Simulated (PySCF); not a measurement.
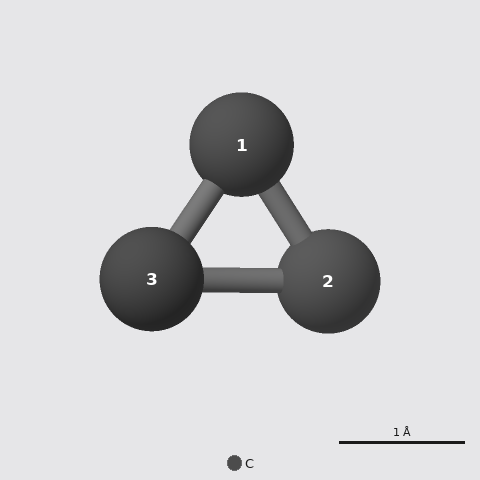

The picture comes from a calculation with PySCF.

The atoms are numbered. Geometry: a fixed input geometry, not necessarily a minimum.

Which atoms are bonded, and how long are the bonds?

| bond | length (Å) |
| --- | --- |
| C1–C2 | 1.312 |
| C1–C3 | 1.316 |
| C2–C3 | 1.481 |
